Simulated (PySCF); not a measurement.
**C2H6PSi, charge +1, SMILES `C#C[SiH2][PH3+]`: what the electrons do**

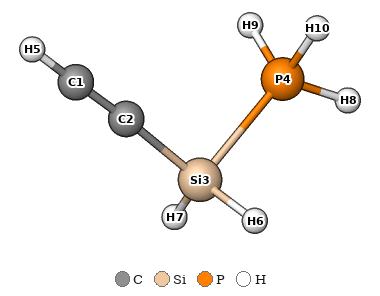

The molecule, with its atoms numbered as below. No frequency check shows the geometry to be a minimum.

Coordinates in Å:

```
C1      -2.5540    0.8652    0.0000
C2      -1.5894    0.1417   -0.0000
Si3     -0.1834   -1.0386    0.0001
P4       1.6238    0.5097    0.0002
H5      -3.3895    1.5091    0.0002
H6       0.0579   -1.7329    1.2614
H7       0.0564   -1.7318   -1.2628
H8       2.9108    0.0162   -0.0020
H9       1.7173    1.3961   -1.0511
H10      1.7185    1.3952    1.0504
```

### 1. Bonding charge

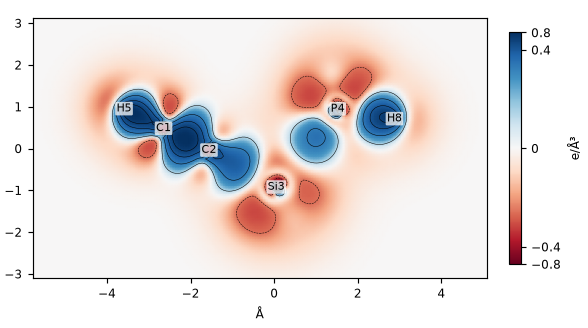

Deformation density (molecule less spherical, spin-averaged free atoms) in the plane of C1, C2, Si3, P4, H5 and H8; colour scale in e/Å³, logarithmic beyond ±0.1; blue: gain, red: loss.

Method: PBE0/def2-SVP; geometry: GFN2-xTB; program: PySCF.

Q: How much density has each bond in this plane gained at its critical point, relative to the free atoms?

A: C1–C2: +0.80 e/Å³ at the bond critical point (bond length 1.21 Å, Mayer order 2.6). C1–H5: +0.80 e/Å³ at the bond critical point (bond length 1.05 Å, Mayer order 1.1). P4–H8: +0.24 e/Å³ at the bond critical point (bond length 1.38 Å, Mayer order 0.9). C2–Si3: +0.14 e/Å³ at the bond critical point (bond length 1.84 Å, Mayer order 0.9). Si3–P4: +0.01 e/Å³ at the bond critical point (bond length 2.38 Å, Mayer order 0.7). In all, 2.1 electrons gather in the regions of gain relative to the promolecule of neutral atoms (the regions of loss give up this much and the cation's charge besides). A small or negative value marks a very polar bond, one between electron-rich atoms, whose free-atom densities already overlap strongly, a long bond to a heavier atom, or a closed-shell contact such as a hydrogen bond.

Q: Where do the Hirshfeld charges lie?

A: The highest Hirshfeld charge is on Si3 (+0.46 e), the lowest on C2 (−0.16 e).

### 2. Local ionisation energy

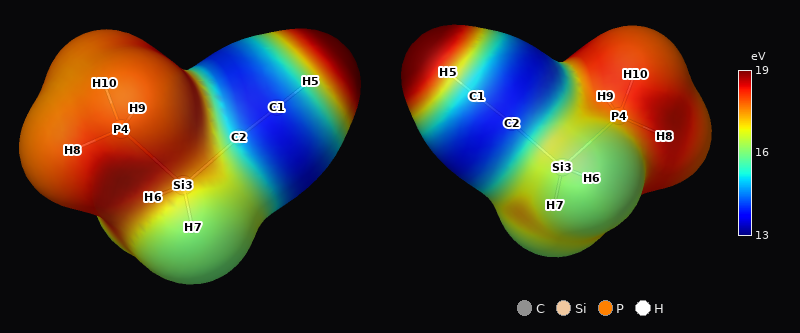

Average local ionisation energy on the surface of electron density 0.001 a.u. (back view left, front view right).

Q: Where are the most loosely bound electrons on this surface?

A: The lowest value is 13.8 eV, off the C1–C2 bond (2.1 Å from its atoms). Further minima include 15.9 eV, 1.4 Å from H7; 17.4 eV, near H8 (1.77 Å) and H9 (1.99 Å), over P4 (2.2 Å). For comparison, the highest occupied orbital lies at −12.9 eV.

### 3. Excited states

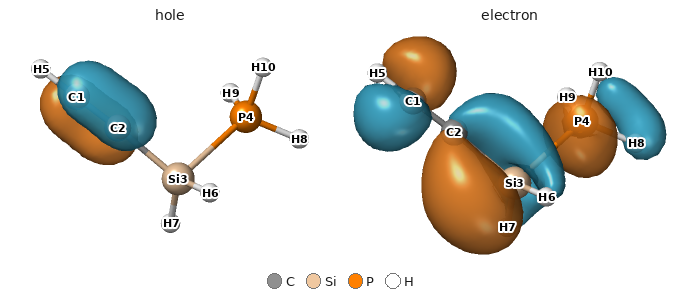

Leading natural transition orbital pair of S₁ (full linear response singlet states); the surfaces enclose about 70 % of each orbital's density.

Level of theory: PBE0/def2-SVPD (PySCF), at a geometry from GFN2-xTB.

Q: Give its energy and the atoms that hole and electron lie on.

A: 5.33 eV (233 nm), f = 0.000 (very weak); the leading pair carries 99 %; hole on C2 (44 %), C1 (43 %) and Si3 (6 %), electron on Si3 (33 %), C1 (24 %) and C2 (16 %); their centroids lie 1.2 Å apart. In canonical orbitals it is mainly HOMO → LUMO (91 %). The HOMO–LUMO gap is 6.96 eV.

### 4. Removing or adding an electron

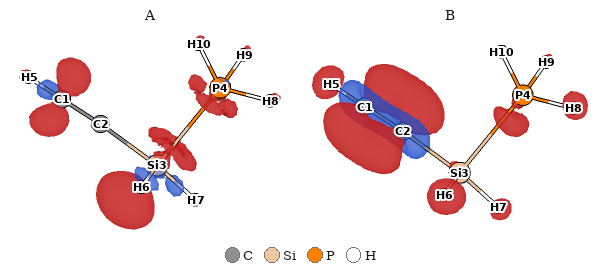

The two Fukui functions at ±0.04 e/Å³ (red positive, blue negative).

Method: BLYP/6-31G*; geometry: GFN2-xTB; program: PySCF.

Q: Which panel is f⁻ (electron removed) and which f⁺ (electron added)?

A: A is f⁺, B is f⁻. f⁻ (Hirshfeld-condensed) is largest on C1 (0.26) and C2 (0.24); the vertical ionisation energy is 14.80 eV. f⁺ (Hirshfeld-condensed) is largest on Si3 (0.33); the vertical electron affinity is 3.94 eV (the stability of the neutral species's solution wasn't checked; rough: the basis has no diffuse functions).

Q: What chemical potential and hardness follow from the two energies?

A: μ = −(I + A)/2 = −9.37 eV and η = I − A = 10.86 eV.

The PySCF runs shown took 12 s, 10 min and 110 s on 1 thread of Arm Neoverse V2 (shared host).
